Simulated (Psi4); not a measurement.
**MoH2O4 (molybdic acid) at wB97X/def2-SVP (core potential)**

What is the vertical singlet–triplet gap of MoH2O4 (molybdic acid) at wB97X/def2-SVP (core potential)? 

The results are computed with Psi4 1.11.

## 1. The molecule

MoH2O4 has 7 atoms, charge 0, and is taken as a singlet. As SMILES, `[O]=[Mo](=[O])([OH])[OH]`. Geometry: relaxed at PBE0-D4/def2-TZVP. This is one conformer, not always the lowest.

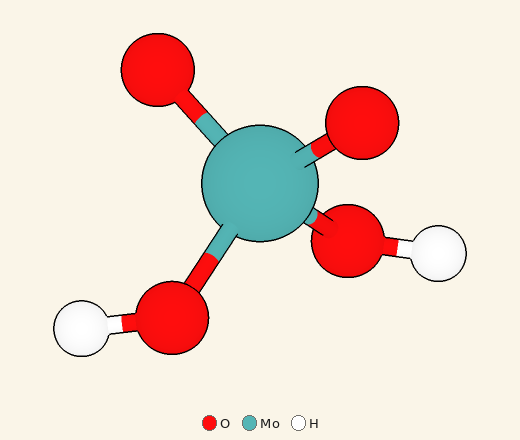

The structure, seen from a chosen angle (oxygen red, molybdenum teal, hydrogen white).

## 2. Energy and forces at wB97X/def2-SVP (core potential)

job.in

```
memory 2200 MB

molecule {
  0 1
  O
  Mo 1 1.675455
  O 2 1.675462 1 109.20653
  O 2 1.869465 1 108.76955 3 -120.06705
  O 2 1.869452 1 110.00701 3 119.30591
  H 4 0.960771 2 123.2499 1 134.28095
  H 5 0.960764 2 123.25297 1 14.71854
  symmetry c1
}

set {
  reference            rks
  puream               true
  e_convergence        1e-09
  d_convergence        1e-08
  scf_type             pk
  dft_radial_points    99
  dft_spherical_points 590
}

energy_value, wavefunction = gradient('wb97x/def2-SVP', return_wfn=True)
```

Run with:

```console
$ psi4 -i job.in -o job.out -n 1
```

job.out:

```text
[...]
    !!!  WARNING: ECP capability is in beta. Please check occupations closely.  !!!
[...]
  Running in c1 symmetry.
[...]
  Nuclear repulsion =  226.529775718875555
[...]
  Multiplicity = 1
[...]
  Nalpha       = 24
  Nbeta        = 24
[...]
    Number of basis functions: 97
[...]
   @RKS iter   1:  -369.08000631613641   -4.74134e-01   1.59495e-02 ADIIS/DIIS
[...]
   @RKS iter  16:  -370.12321492773845   -1.98952e-12   2.79352e-09 DIIS
[...]
    Orbital Energies [Eh]
    ---------------------
    Doubly Occupied:
       1A    -19.244454     2A    -19.244445     3A    -19.236177
       4A    -19.236173     5A     -2.837431     6A     -1.848840
       7A     -1.839970     8A     -1.829685     9A     -1.126596
      10A     -1.119896    11A     -1.044388    12A     -1.033081
      13A     -0.657911    14A     -0.653833    15A     -0.560518
      16A     -0.555934    17A     -0.547664    18A     -0.527201
      19A     -0.501195    20A     -0.465206    21A     -0.461649
      22A     -0.449811    23A     -0.442656    24A     -0.425515
[...]
  @RKS Final Energy:  -370.12321492773845
   => Energetics <=
    Nuclear Repulsion Energy =            226.5297757188755554
    One-Electron Energy =                -981.7521009933363985
    Two-Electron Energy =                 415.0861834992259105
    DFT Exchange-Correlation Energy =     -29.9870731525034806
    Empirical Dispersion Energy =           0.0000000000000000
    VV10 Nonlocal Energy =                  0.0000000000000000
    Total Energy =                       -370.1232149277384451
[...]
 Multipole Moments:
 ------------------------------------------------------------------------------------
     Multipole            Electronic (a.u.)      Nuclear  (a.u.)        Total (a.u.)
 ------------------------------------------------------------------------------------
 L = 1.  Multiply by 2.5417464519 to convert [e a0] to [Debye]
 Dipole X            :          0.0004765           -0.0004625            0.0000140
 Dipole Y            :         -2.8320279            3.6392727            0.8072449
 Dipole Z            :         -2.0125001            2.5860806            0.5735806
 Magnitude           :                                                    0.9902722
[...]
  -Total Gradient:
     Atom            X                  Y                   Z
    ------   -----------------  -----------------  -----------------
       1       -0.000295426377    -0.000254278820    -0.011712158229
       2        0.000007117573     0.011522185714     0.008180179110
       3        0.000293506559    -0.011150840632     0.003615774173
       4       -0.003373002235     0.000619599156     0.002002844283
       5        0.003371848268     0.002096524195    -0.000079944437
       6        0.003089980701     0.000020245039    -0.002690523879
       7       -0.003093911559    -0.002537688823     0.000908639593
[...]
```

Run time: 21 s. Hardware: 1 thread of Intel Xeon 6975P-C (Granite Rapids), shared host; peak memory 1.3 GiB.

## 3. The triplet

h2moo4.json

```json
{
  "schema_name": "qcschema_input",
  "schema_version": 1,
  "molecule": {
    "schema_name": "qcschema_molecule",
    "schema_version": 2,
    "symbols": ["O", "Mo", "O", "O", "O", "H", "H"],
    "geometry": [0.0993807, -3.58989382, -0.44801627, 0.17965626, -0.5429939, 0.40899343, 1.19691473, -0.32862337, 3.3996173, -3.07713554, 0.79939195, 0.14101136, 2.40199308, 1.24155006, -1.67834136, -3.83623852, 1.83394141, 1.42547711, 3.03542928, 0.58666548, -3.24876046],
    "molecular_charge": 0,
    "molecular_multiplicity": 3,
    "fix_symmetry": "c1"
  },
  "driver": "gradient",
  "model": {
    "method": "wb97x",
    "basis": "def2-SVP"
  },
  "keywords": {
    "reference": "uks",
    "puream": true,
    "e_convergence": 1e-09,
    "d_convergence": 1e-08,
    "scf_type": "pk",
    "dft_radial_points": 99,
    "dft_spherical_points": 590,
    "maxiter": 100,
    "scf_properties": ["QUADRUPOLE", "MULLIKEN_CHARGES", "DIPOLE"]
  }
}
```

Run with:

```console
$ psi4 --qcschema h2moo4.json -n 1 --memory 2200MB
```

stdout:

```text
[...]
    !!!  WARNING: ECP capability is in beta. Please check occupations closely.  !!!
[...]
  Running in c1 symmetry.
[...]
  Nuclear repulsion =  226.529775216206133
[...]
  Multiplicity = 3
[...]
  Nalpha       = 25
  Nbeta        = 23
[...]
    Number of basis functions: 97
[...]
   @UKS iter   1:  -369.23365671472061   -6.03451e-01   1.29461e-02 DIIS/ADIIS
[...]
   @UKS iter  53:  -369.95634396677480    3.60387e-11   9.71706e-09 DIIS
[...]
   @S^2 Observed:                2.029124584E+00
[...]
    Orbital Energies [Eh]
    ---------------------
    Alpha Occupied:
       1A    -19.276735     2A    -19.276729     3A    -19.210106
       4A    -19.210094     5A     -2.790446     6A     -1.819302
       7A     -1.794790     8A     -1.788542     9A     -1.104275
      10A     -1.090803    11A     -1.087574    12A     -1.080093
      13A     -0.632653    14A     -0.627153    15A     -0.604652
      16A     -0.568330    17A     -0.547969    18A     -0.538739
      19A     -0.521283    20A     -0.509681    21A     -0.473633
      22A     -0.455462    23A     -0.451287    24A     -0.438107
      25A     -0.254823
    Alpha Virtual:
[...]
  @UKS Final Energy:  -369.95634396677480
   => Energetics <=
    Nuclear Repulsion Energy =            226.5297752162061329
    One-Electron Energy =                -982.1117872634856667
    Two-Electron Energy =                 415.6917868310359268
    DFT Exchange-Correlation Energy =     -30.0661187505312633
    Empirical Dispersion Energy =           0.0000000000000000
    VV10 Nonlocal Energy =                  0.0000000000000000
    Total Energy =                       -369.9563439667747957
[...]
 Multipole Moments:
 ------------------------------------------------------------------------------------
     Multipole            Electronic (a.u.)      Nuclear  (a.u.)        Total (a.u.)
 ------------------------------------------------------------------------------------
 L = 1.  Multiply by 2.5417464519 to convert [e a0] to [Debye]
 Dipole X            :          1.0634390           -1.1409003           -0.0774613
 Dipole Y            :         -3.2135237            3.4477678            0.2342441
 Dipole Z            :          2.4203710           -2.5967997           -0.1764287
 Magnitude           :                                                    0.3033111
 L = 2.  Multiply by 1.3450342976 to convert [e a0^2] to [Debye ang]
 Quadrupole XX       :       -188.8714251          156.9254299          -31.9459952
 Quadrupole XY       :          3.0883547           -5.7113317           -2.6229770
[...]
  Mulliken Charges: (a.u.)
   Center  Symbol    Alpha    Beta     Spin     Total
       1     O     4.46781  3.79547  0.67234 -0.26328
       2    MO     6.76435  6.21610  0.54824  1.01955
       3     O     4.46783  3.79544  0.67239 -0.26327
       4     O     4.26023  4.20468  0.05555 -0.46490
       5     O     4.26022  4.20468  0.05555 -0.46490
       6     H     0.38978  0.39181 -0.00203  0.21840
       7     H     0.38978  0.39182 -0.00203  0.21840
   Total alpha = 25.00000, Total beta = 23.00000, Total charge = -0.00000
[...]
  -Total Gradient:
     Atom            X                  Y                   Z
    ------   -----------------  -----------------  -----------------
       1       -0.000632025486     0.089409122432     0.030454088892
       2        0.020475900814    -0.061876981881     0.046609303505
       3       -0.025678263865    -0.009879406361    -0.090360994242
       4        0.019242800212    -0.009131043198    -0.007035424841
       5       -0.015222946693    -0.003036210425     0.016193061719
       6        0.004029755360    -0.001768855555     0.002094519947
       7       -0.002183935799    -0.003810677622     0.002116772102
[...]
```

The result, in JSON:

```text
{
 "driver": "gradient",
 "model": {
  "method": "wb97x",
  "basis": "def2-SVP"
 },
 "success": true,
 "return_result": [-0.0006320254861486478, 0.08940912243164001, 0.030454088891590313, 0.020475900814016932, -0.061876981881107684, 0.04660930350470738, -0.025678263864786194, -0.009879406360920403, -0.0903609942419788, 0.019242800211739554, -0.009131043197776884, -0.007035424840986515, -0.015222946693266952, -0.0030362104245200694, 0.016193061719121077, 0.004029755360164644, -0.0017688555547209772, 0.0020945199466795295, -0.0021839357993008457, -0.0038106776221511623, 0.002116772102106257],
 "properties": {
  "calcinfo_nbasis": 97,
  "calcinfo_nmo": 97,
  "calcinfo_nalpha": 25,
  "calcinfo_nbeta": 23,
  "calcinfo_natom": 7,
  "nuclear_repulsion_energy": 226.52977521620613,
  "return_energy": -369.9563439667748,
  "return_gradient": [-0.0006320254861486478, 0.08940912243164001, 0.030454088891590313, 0.020475900814016932, -0.061876981881107684, 0.04660930350470738, -0.025678263864786194, -0.009879406360920403, -0.0903609942419788, 0.019242800211739554, -0.009131043197776884, -0.007035424840986515, -0.015222946693266952, -0.0030362104245200694, 0.016193061719121077, 0.004029755360164644, -0.0017688555547209772, 0.0020945199466795295, -0.0021839357993008457, -0.0038106776221511623, 0.002116772102106257],
  "scf_one_electron_energy": -982.1117872634857,
  "scf_two_electron_energy": 415.6917868310359,
  "scf_xc_energy": -30.066118750531263,
  "scf_dipole_moment": [-0.07746130358433367, 0.23424409131664792, -0.17642865129552643],
  "scf_total_energy": -369.9563439667748,
  "scf_total_gradient": [-0.0006320254861486478, 0.08940912243164001, 0.030454088891590313, 0.020475900814016932, -0.061876981881107684, 0.04660930350470738, -0.025678263864786194, -0.009879406360920403, -0.0903609942419788, 0.019242800211739554, -0.009131043197776884, -0.007035424840986515, -0.015222946693266952, -0.0030362104245200694, 0.016193061719121077, 0.004029755360164644, -0.0017688555547209772, 0.0020945199466795295, -0.0021839357993008457, -0.0038106776221511623, 0.002116772102106257],
  "scf_iterations": 53
 }
}
```

It took 67 s on 1 thread of Intel Xeon 6975P-C (Granite Rapids), shared host; peak memory 1.3 GiB.

## 4. Outcome

Level: wB97X/def2-SVP (core potential).

```
                                        quantity          value
                           singlet: total energy  -370.12321 Eh
                          singlet: dipole moment         2.52 D
                            singlet: HOMO energy      -11.58 eV
                            singlet: LUMO energy        0.04 eV
                          singlet: HOMO–LUMO gap       11.62 eV
               singlet: largest force on an atom     0.727 eV/Å
                           triplet: total energy  -369.95634 Eh
                          triplet: dipole moment         0.77 D
     triplet: HOMO energy (highest over α and β)       -6.93 eV
      triplet: LUMO energy (lowest over α and β)       -4.30 eV
                                   triplet: ⟨S²⟩          2.029
               triplet: largest force on an atom     4.857 eV/Å
vertical energy of the triplet above the singlet       4.541 eV
```

**Reading.** At this shape the triplet lies 4.54 eV (105 kcal/mol) above the singlet. The largest force (singlet) is 0.73 eV/Å: the shape isn't a stationary point for this species at this level.
